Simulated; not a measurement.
# Simulated STM of Rh(100)-p(2x2)-Gd, top site, part 3 of 3

Aim: Tersoff-Hamann images and vacuum spectra of Rh(100)-p(2x2)-Gd, top site.

Plane-wave DFT, PBE, built-in PAW (the session's first sound run).

So far, work function, upper face (eV): step 2 (relaxation) 2.46; step 3 (band densities for the images) 2.43.

### 4. Another functional: hamiltonian.xc = "lda"

This step: plane-wave DFT, LDA, built-in PAW; Tersoff-Hamann images, but for the change named below.

The geometry is kept and the functional is LDA; other changes against the main runs: but for the change named below files.

Contents of input.yaml:

```yaml
crystal:
  lattice:
    - [5.374011537, 0.0, 0.0]
    - [0.0, 5.374011537, 0.0]
    - [0.0, 0.0, 26.1469371912]
  atoms:
    - { symbol: Rh, position: [0.25, 0.25, 0.3250858767] }
    - { symbol: Rh, position: [0.25, 0.75, 0.3250858767] }
    - { symbol: Rh, position: [0.75, 0.25, 0.3250858767] }
    - { symbol: Rh, position: [0.75, 0.75, 0.3250858767] }
    - { symbol: Rh, position: [0.0, 0.0, 0.3977521315] }
    - { symbol: Rh, position: [0.0, 0.5, 0.3977521315] }
    - { symbol: Rh, position: [0.5, 0.0, 0.3977521315] }
    - { symbol: Rh, position: [0.5, 0.5, 0.3977521315] }
    - { symbol: Rh, position: [0.2549870847, 0.2549870847, 0.4720488624] }
    - { symbol: Rh, position: [0.2549870847, 0.7450129153, 0.4720488624] }
    - { symbol: Rh, position: [0.7450129153, 0.2549870847, 0.4720488624] }
    - { symbol: Rh, position: [0.7450129153, 0.7450129153, 0.4720488624] }
    - { symbol: Rh, position: [0.0, 0.0, 0.5387690956] }
    - { symbol: Rh, position: [0.0, 0.5, 0.5469541768] }
    - { symbol: Rh, position: [0.5, 0.0, 0.5469541768] }
    - { symbol: Rh, position: [0.5, 0.5, 0.5463057511] }
    - { symbol: Gd, position: [0.0, 0.0, 0.6269042054], spin: 7.0 }
magnetization:
  spin_polarized: true
kpoints:
  mp_grid: { grid: [12, 12, 1] }
hamiltonian:
  xc: lda
scf:
  occupations: { method: fermi_dirac, width: 0.05 }
  convergence: { dr2_threshold: 1.0e-09 }
  n_extra_bands: 33
efield:
  axis: 3
  dipole_correction: true
  ramp_position: 0.97
  ramp_width: 0.06
output:
  band_densities: [{ e_range: [-0.4, 0] }, { e_range: [0, 0.4] }]
  write_potential: true
  write_density: true
  volumetric_format: npy
```

Run with:

```
$ dft run input.yaml --threads 4 --pin off --max-ram 12288MiB --backend cpu --events-out ev --progress --plain --runs-dir out
```

Numbers of over 12 decimals in the logs are rounded to 6 here.

The log of the run:

```text
[...]
Crystal: 17 atoms, lattice volume = 755.124 Å³
Basis set: ecut = 420 eV, 14703 PW (Γ)
Bands: 178, of which v1, the nominal top of the filled ones, is band 145 counted from 1 (144 counted from 0)
Symmetry: 8 space group operations
k-points: 28 of 144
[...]
Starting moments: Σ|m| = 7 μB on 1 of 17 sites
[...]
SCF iter   1: F=—  HF=-109586.623124 eV  |F-HF|=—  |Δ(HF+E_count)|=         —  Δρ=3.24e-2 (↑3.19e-2 ↓3.24e-2)  dr2=4.60e1  dr2_m=1.45e-1  M=6.961 μB ∫|m|=7.033 μB  β_m=1.00  ethr=3.10e-3  p=0.000 e·Å  D=5.89e-8 V/Å  ΔV_dip=-0.00 eV  dr2_dipole=2.69e-1  V_vac-E_F(+/−)=6.09/6.09 eV  ⟨swp⟩=8.0  Hψ=42418  notcnv=0  defer=213
[...]
SCF iter  20: F=-109575.482284 eV  HF=-109575.482284 eV  |F-HF|=2.62e-10  |Δ(HF+E_count)|=   5.37e-9  Δρ=8.59e-8 (↑8.59e-8 ↓8.11e-8)  dr2=7.50e-11  dr2_m=3.58e-11  M=6.910 μB ∫|m|=7.309 μB  ethr=1.00e-12  p=0.451 e·Å  D=1.08e-1 V/Å  ΔV_dip=-2.83 eV  dr2_dipole=1.96e-12  V_vac-E_F(+/−)=2.66/5.49 eV  ⟨swp⟩=2.8  Hψ=23915  notcnv=0
SCF 1 converged in 20 iterations: F = -109575.482284 eV  dr2 = 7.50e-11
[...]
SCF converged after 20 iterations
Magnetization: 6.9098 μB (148.4549 up, 141.5451 down)
Absolute magnetization: 7.3071 μB (∫|ρ↑−ρ↓|, with the PAW one-centre terms)
[...]
Per-site moments (μB) at R_I (Å): [(0.00065643, 1.108390), (0.00065643, 1.108390), (0.00065643, 1.108390), (0.00065643, 1.108390), (-0.00277517, 1.108390), (0.0060204, 1.108390), (0.0060204, 1.108390), (0.0058142, 1.108390), (-0.018278, 1.075577), (-0.018278, 1.075577), (-0.018278, 1.075577), (-0.018278, 1.075577), (-0.016898, 0.950591), (-0.039444, 1.108412), (-0.039444, 1.108412), (-0.00682708, 1.108412), (6.679803, 0.950591)]
Free energy (F): -109575.482284 eV
[...]
Internal energy: -109575.248197 eV  (E = F + TS)
E sigma→0 (E₀):  -109575.365240 eV
Entropy (-TS):   -0.234088 eV (-13.770 meV/atom)
Fermi energy:    4.292659 eV
Dipole field:    D = 0.108058 V/Å  (p = 0.450934 e·Å, saw-weighted, corrected)
Work function:   Φ+ = 2.6632 eV   Φ− = 5.4886 eV
[...]
--- Band table (eV; the first three rows and the last of 56) ---
  k-point 0 ↑: bands = [... 141 lower, 4.1764, 4.1764, 4.2311, 4.2311, 4.4300, 4.5901, 4.6691, 4.6691, ... 29 higher]
  k-point 1 ↑: bands = [... 141 lower, 4.2247, 4.2590, 4.2603, 4.3471, 4.3921, 4.5275, 4.5722, 4.6318, ... 29 higher]
  k-point 2 ↑: bands = [... 141 lower, 4.1722, 4.2530, 4.3404, 4.3429, 4.4264, 4.4639, 4.5015, 4.5761, ... 29 higher]
  k-point 27 ↓: bands = [... 141 lower, 3.8670, 3.8702, 3.8702, 3.9554, 4.0167, 4.0261, 4.0261, 4.6891, ... 29 higher]
--- Band densities, each state counted as filled ---
  window                                       electrons  max residual (eV)  cut levels
  e_range: [-0.4, 0]                 5.979167 + 6.090278             2.7e-6           0
  e_range: [0, 0.4]                  5.138889 + 5.722222             8.3e-6           0
```

Wall time 11 min (4 threads of Arm Neoverse V1, shared host); peak memory 8 GiB; 44 min of CPU time.

Numbers from this step:

```
energy at zero smearing        : -109575.3652 eV
total moment                   : 6.910 μB
work function, upper face      : 2.663 eV
work function, lower face      : 5.489 eV
dipole along the normal        : 0.4509 e·Å
decay constant at -0.4 V       : 0.8311 Å⁻¹
decay constant at +0.4 V       : 0.7699 Å⁻¹
step between the vacuum levels : -2.825 eV
```

The work function comes to 2.66 eV, +0.23 eV from the first level.

### 5. Another functional: hamiltonian.xc = "r2scan"

This step: plane-wave DFT, r2SCAN, built-in PAW; Tersoff-Hamann images, but for the change named below.

The geometry is kept and the functional is r2SCAN; other changes against the main runs: but for the change named below files and cutoff 420 → 500.

input.yaml, as its differences from that of step 4:

```diff
@@ -28,3 +28,3 @@
 hamiltonian:
-  xc: lda
+  xc: r2scan
 scf:
```

The log of the run:

```text
[...]
Crystal: 17 atoms, lattice volume = 755.124 Å³
Basis set: ecut = 500 eV, 19123 PW (Γ), exchange–correlation on 160×160×768 points (64 copies of the dense FFT grid, shifted against one another)
Bands: 178, of which v1, the nominal top of the filled ones, is band 145 counted from 1 (144 counted from 0)
Symmetry: 8 space group operations
k-points: 28 of 144
[...]
Starting moments: Σ|m| = 7 μB on 1 of 17 sites
[...]
SCF iter   1: F=—  HF=-111989.185716 eV  |F-HF|=—  |Δ(HF+E_count)|=         —  Δρ=2.73e-2 (↑2.55e-2 ↓2.73e-2)  dr2=3.82e1  dr2_τ=1.69e-1  dr2_m=3.10e-1  M=7.053 μB ∫|m|=7.135 μB  β_m=1.00  ethr=3.10e-3  p=-0.000 e·Å  D=-1.55e-6 V/Å  ΔV_dip=0.00 eV  dr2_dipole=2.65e-3  V_vac-E_F(+/−)=6.13/6.13 eV  ⟨swp⟩=7.5  Hψ=41089  notcnv=0  defer=364
[...]
SCF iter  75: F=-111982.617615 eV  HF=-111982.617615 eV  |F-HF|=2.02e-9  |Δ(HF+E_count)|=  5.24e-10  Δρ=3.75e-7 (↑3.75e-7 ↓3.72e-7)  dr2=5.83e-10  dr2_τ=6.42e-11  dr2_m=8.53e-10  M=8.345 μB ∫|m|=12.365 μB  ethr=1.00e-12  p=0.424 e·Å  D=1.02e-1 V/Å  ΔV_dip=-2.66 eV  dr2_dipole=2.78e-12  V_vac-E_F(+/−)=2.40/5.06 eV  ⟨swp⟩=3.9  Hψ=21104  notcnv=0
SCF 1 converged in 75 iterations: F = -111982.617615 eV  dr2 = 5.83e-10
[...]
SCF converged after 75 iterations
Stability not told: the check came to no verdict; the value that it reports is 1.6e-2 (residual 3.0e-3): no lower mode is shown, and none is ruled out
Magnetization: 8.3446 μB (149.1723 up, 140.8277 down)
Absolute magnetization: 12.3651 μB (∫|ρ↑−ρ↓|, with the PAW one-centre terms)
[...]
Per-site moments (μB) at R_I (Å): [(0.465923, 1.108390), (0.465923, 1.108390), (0.465923, 1.108390), (0.465923, 1.108390), (0.215055, 1.108390), (0.203629, 1.108390), (0.203629, 1.108390), (0.208002, 1.108390), (-0.133941, 1.075577), (-0.133941, 1.075577), (-0.133941, 1.075577), (-0.133941, 1.075577), (-0.196504, 0.950591), (-0.366480, 1.108412), (-0.366480, 1.108412), (-0.388229, 1.108412), (6.903926, 0.950591)]
Free energy (F): -111982.617615 eV
[...]
Internal energy: -111982.389927 eV  (E = F + TS)
E sigma→0 (E₀):  -111982.503771 eV
Entropy (-TS):   -0.227688 eV (-13.393 meV/atom)
Fermi energy:    4.578927 eV
Dipole field:    D = 0.101594 V/Å  (p = 0.423959 e·Å, saw-weighted, corrected)
Work function:   Φ+ = 2.4030 eV   Φ− = 5.0593 eV
[...]
--- Band table (eV; the first three rows and the last of 56) ---
  k-point 0 ↑: bands = [... 141 lower, 4.4167, 4.4167, 4.5048, 4.5048, 4.6565, 4.7297, 4.8619, 4.9581, ... 29 higher]
  k-point 1 ↑: bands = [... 141 lower, 4.4325, 4.4955, 4.5005, 4.5581, 4.6587, 4.7127, 4.8216, 4.8359, ... 29 higher]
  k-point 2 ↑: bands = [... 141 lower, 4.3717, 4.4498, 4.5062, 4.6197, 4.6441, 4.6663, 4.7314, 4.7444, ... 29 higher]
  k-point 27 ↓: bands = [... 141 lower, 4.1545, 4.1661, 4.1661, 4.2674, 4.3148, 4.3148, 4.3322, 5.2159, ... 29 higher]
--- Band densities, each state counted as filled ---
  window                                       electrons  max residual (eV)  cut levels
  e_range: [-0.4, 0]                 5.638889 + 5.909722             2.5e-6           0
  e_range: [0, 0.4]                  4.541667 + 4.763889             3.4e-5           0
```

Elapsed: 1.9 h, on 4 threads; peak memory 11 GiB; 7.4 h of CPU time.

This step gave:

| Property | Result |
| --- | --- |
| energy at zero smearing | -111982.5038 eV |
| total moment | 8.345 μB |
| work function, upper face | 2.403 eV |
| work function, lower face | 5.059 eV |
| dipole along the normal | 0.4240 e·Å |
| decay constant at -0.4 V | 0.8007 Å⁻¹ |
| decay constant at +0.4 V | 0.7480 Å⁻¹ |
| step between the vacuum levels | -2.656 eV |

Site moment by atom:

```csv
atom,site moment (μB)
Rh1,0.47
Rh2,0.47
Rh3,0.47
Rh4,0.47
Rh5,0.22
Rh6,0.20
Rh7,0.20
Rh8,0.21
Rh9,-0.13
Rh10,-0.13
Rh11,-0.13
Rh12,-0.13
Rh13,-0.20
Rh14,-0.37
Rh15,-0.37
Rh16,-0.39
Gd17,6.90
```

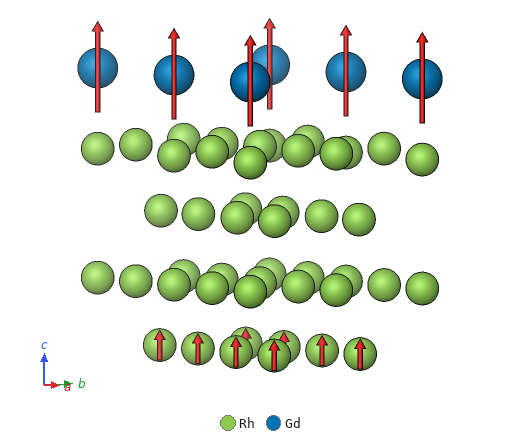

Site moment as arrows, the longest 6.90 μB. Up and down stand for the sign. Arrows give size and sign along the axis of quantisation, drawn up and down the page. Each arrow also spans its atom, so small moments look longer than they are. 2×1×1 cells are drawn. Some periodic images of atoms are drawn too.

The work function comes to 2.40 eV, -0.03 eV from the first level.

### 6. Varying the input

This step: plane-wave DFT, PBE, built-in PAW; Tersoff-Hamann images.

A run with a changed input: it repeats the earlier run that gave the images with kpoints.mp_grid.grid from [12, 12, 1] to [3, 3, 1]; its output block differs too.

input.yaml, as its differences from that of step 5:

```diff
@@ -26,5 +26,5 @@
 kpoints:
-  mp_grid: { grid: [12, 12, 1] }
+  mp_grid: { grid: [3, 3, 1] }
 hamiltonian:
-  xc: r2scan
+  xc: pbe
 scf:
```

The log of the run:

```text
[...]
Crystal: 17 atoms, lattice volume = 755.124 Å³
Basis set: ecut = 420 eV, 14703 PW (Γ)
Bands: 178, of which v1, the nominal top of the filled ones, is band 145 counted from 1 (144 counted from 0)
Symmetry: 8 space group operations
k-points: 3 of 9
[...]
Starting moments: Σ|m| = 7 μB on 1 of 17 sites
[...]
SCF iter   1: F=—  HF=-111779.627721 eV  |F-HF|=—  |Δ(HF+E_count)|=         —  Δρ=2.92e-2 (↑2.87e-2 ↓2.92e-2)  dr2=4.74e1  dr2_m=1.67e-1  M=6.951 μB ∫|m|=7.107 μB  β_m=1.00  ethr=3.10e-3  p=0.000 e·Å  D=5.89e-8 V/Å  ΔV_dip=-0.00 eV  dr2_dipole=8.08e-1  V_vac-E_F(+/−)=5.90/5.90 eV  ⟨swp⟩=8.2  Hψ=4396  notcnv=0  defer=25
[...]
SCF iter  27: F=-111770.977869 eV  HF=-111770.977869 eV  |F-HF|=0.00e0  |Δ(HF+E_count)|=  1.89e-10  Δρ=6.63e-8 (↑4.77e-8 ↓6.63e-8)  dr2=1.98e-10  dr2_m=1.01e-11  M=4.074 μB ∫|m|=10.207 μB  ethr=1.00e-12  p=0.414 e·Å  D=9.93e-2 V/Å  ΔV_dip=-2.60 eV  dr2_dipole=3.45e-11  V_vac-E_F(+/−)=2.63/5.23 eV  ⟨swp⟩=13.2  Hψ=4063  notcnv=0
SCF 1 converged in 27 iterations: F = -111770.977869 eV  dr2 = 1.98e-10
[...]
SCF converged after 27 iterations
Magnetization: 4.0745 μB (147.0372 up, 142.9628 down)
Absolute magnetization: 10.2069 μB (∫|ρ↑−ρ↓|, with the PAW one-centre terms)
[...]
Per-site moments (μB) at R_I (Å): [(-0.219978, 1.108390), (-0.219978, 1.108390), (-0.219978, 1.108390), (-0.219978, 1.108390), (-0.122214, 1.108390), (-0.080031, 1.108390), (-0.080031, 1.108390), (-0.079165, 1.108390), (-0.148216, 1.075577), (-0.148216, 1.075577), (-0.148216, 1.075577), (-0.148216, 1.075577), (-0.126894, 0.950591), (-0.318208, 1.108412), (-0.318208, 1.108412), (-0.313518, 1.108412), (6.712099, 0.950591)]
Free energy (F): -111770.977869 eV
[...]
Internal energy: -111770.705316 eV  (E = F + TS)
E sigma→0 (E₀):  -111770.841592 eV
Entropy (-TS):   -0.272553 eV (-16.033 meV/atom)
Fermi energy:    4.488805 eV
Dipole field:    D = 0.099277 V/Å  (p = 0.414292 e·Å, saw-weighted, corrected)
Work function:   Φ+ = 2.6340 eV   Φ− = 5.2298 eV
[...]
--- Band table (eV; the first three rows and the last of 6) ---
  k-point 0 ↑: bands = [... 141 lower, 4.4831, 4.4831, 4.5265, 4.5265, 4.6963, 4.8839, 4.9563, 4.9563, ... 29 higher]
  k-point 1 ↑: bands = [... 141 lower, 4.0895, 4.1312, 4.3216, 4.3546, 4.4283, 4.5714, 4.6458, 4.6578, ... 29 higher]
  k-point 2 ↑: bands = [... 141 lower, 4.0281, 4.0991, 4.1285, 4.1393, 4.1661, 4.2274, 4.3186, 4.4527, ... 29 higher]
  k-point 2 ↓: bands = [... 141 lower, 4.3109, 4.3761, 4.3985, 4.4570, 4.4836, 4.5070, 4.5149, 4.9262, ... 29 higher]
--- Band densities, each state counted as filled ---
  window                                       electrons  max residual (eV)  cut levels
  e_range: [-0.4, 0]                 6.000000 + 6.555556             2.1e-6           0
  e_range: [0, 0.4]                  5.333333 + 3.777778             4.9e-6           0
```

The job ended after 82 s (4 threads; peak memory 2.9 GiB; 5.4 min of CPU time).

```csv
quantity,this run,earlier run,difference
"work function, upper face (eV)",2.634,2.432,0.20
"work function, lower face (eV)",5.230,5.103,0.13
dipole along the normal (e·Å),0.4143,0.4264,-0.012
total moment (μB),4.074,6.848,-2.8
decay constant at -0.4 V (Å⁻¹),0.7811,0.7781,0.0030
decay constant at +0.4 V (Å⁻¹),0.7755,0.7129,0.063
```

What moves beyond 0.01 in its unit (for the dipole 0.5 % and 5e-5 e·Å): total moment (-2.77 μB), work function, upper face (+0.202 eV), work function, lower face (+0.127 eV), decay constant at +0.4 V (+0.0626 Å⁻¹) and dipole along the normal (-0.0121 e·Å).

The change shows in the results, which are not taken further.

### 7. The same run with other settings

Another changed input: it repeats the earlier run that gave the images with total_charge to -1; its output block differs too.

input.yaml, as its differences from that of step 6:

```diff
@@ -26,3 +26,3 @@
 kpoints:
-  mp_grid: { grid: [3, 3, 1] }
+  mp_grid: { grid: [12, 12, 1] }
 hamiltonian:
@@ -43 +43,2 @@
   volumetric_format: npy
+total_charge: -1
```

The log of the run:

```text
Error: efield: with total_charge ≠ 0 without external_charges — the saw-weighted dipole of a charged cell depends on the ramp position (the isolated-slab reference a dipole correction restores does not exist for a charged slab), so the field energy is ill-defined under the jellium convention; neutralise the cell or drop the efield: block, which crystal.periodic lets a charged slab do
```

It took 0.03 s on 4 threads; peak memory 0.032 GiB.

The input was rejected at the start.

The program's message: “Error: efield: with total_charge ≠ 0 without external_charges — the saw-weighted dipole of a charged cell depends on the ramp position (the isolated-slab reference a dipole correction restores does no …”

### 8. Results

| Quantity | Value |
| --- | --- |
| work function | 2.43 eV |
| filled states, sample bias -0.05 V, setpoint the mean density at 4 Å | corrugation 0.67 Å, highest over Gd |
| filled states, sample bias -0.4 V, setpoint the mean density at 4 Å | corrugation 0.88 Å, highest over Gd |
| filled states, sample bias -1.2 V, setpoint the mean density at 4 Å | corrugation 0.90 Å, highest over Gd |
| empty states, sample bias +0.05 V, setpoint the mean density at 4 Å | corrugation 0.98 Å, highest over Gd |
| empty states, sample bias +0.4 V, setpoint the mean density at 4 Å | corrugation 0.87 Å, highest over Gd |
| empty states, sample bias +1.2 V, setpoint the mean density at 4 Å | corrugation 0.85 Å, highest over Gd |

What this shows: The bright spots lie over Gd in the filled states and over Gd in the empty states, with corrugations from 0.67 to 0.98 Å. Between 3 and 5 Å the density falls as exp(−2κz) with κ from 0.60 to 0.84 Å⁻¹, so the current drops by a factor of 3.3 to 5.3 per ångström. A spin-polarised tip changes the corrugation; over all biases run the largest change is from 0.87 to 0.90 Å. Windows of 0.1 eV or less hold few states of the mesh, so their images are sensitive to sampling. The Tersoff-Hamann model takes an s-wave tip and leaves out forces between tip and sample. Images nearer than 3 Å are at the edge of what it can describe. The in-plane cell was held at the value typed in, not relaxed. The magnetic order is the one reached from the typed start; other orders were not compared. Spin-orbit coupling is left out, which matters for the bands of elements this heavy.

[Logs are printed without paths, hosts, clocks, repeated set-up lines and the standing remarks that a program may print on its own settings, such as how far it seeks lower states.]

[Hosts, paths, dates, database ids (printed as entryN), source tags and the programs' standing remarks are cut or masked in the printed files.]
